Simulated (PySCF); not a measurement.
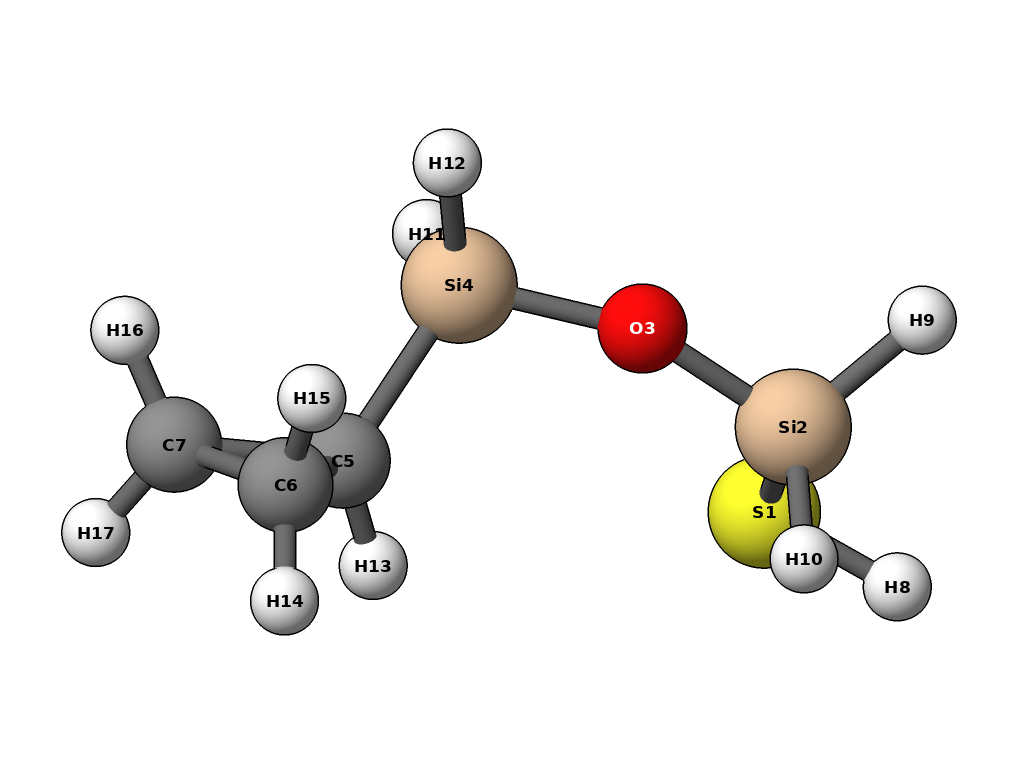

The computed structure is the end point of a GFN2-xTB optimisation. No frequency run is at hand to confirm it as a minimum. Method: GIAO PBE0/pcSseg-1 NMR shielding, non-relativistic, gas phase (PySCF 2.14.0). Principal shieldings σ11 ≤ σ22 ≤ σ33, span Ω = σ33 − σ11, skew κ = 3(σiso − σ22)/Ω.

Give the shielding tensors of the S atoms.

| atom | σ11 | σ22 | σ33 | σiso | Ω | κ |
| --- | --- | --- | --- | --- | --- | --- |
| S1 | 628.4 | 663.1 | 923.8 | 738.4 | 295.5 | 0.76 |

Shieldings and span in ppm.

The geometry is semi-empirical. Around Si such bond lengths and angles can be off by a tenth of an ångström or more and by several degrees, and values that hang on the shape move with them.

Run time: the PBE0/pcSseg-1 NMR shielding run behind this (17 atoms in its input) needed 48 s (wall time) on one thread (processor not recorded).
